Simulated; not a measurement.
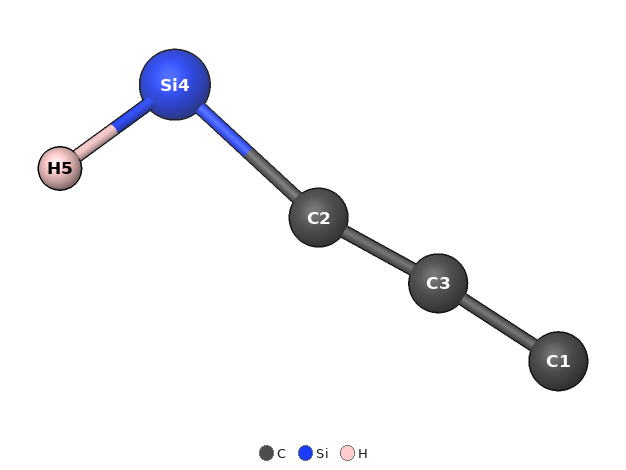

Atoms carry their numbers in the input. Charge +1, singlet. The computed structure is the end point of a PBE-D4/def2-SVP optimisation. No frequency run is at hand to confirm it as a minimum.

Estimate the angles C3–C2–Si4, C1–C3–C2, C2–Si4–H5.

```tsv
angle	degrees
C3–C2–Si4	163.7
C1–C3–C2	175.1
C2–Si4–H5	94.3
```

The run behind this (5 atoms in its input) took 43 s of wall time on 2 threads of AMD EPYC 7B13. The host was shared, so the time is rough. The program was a development build.
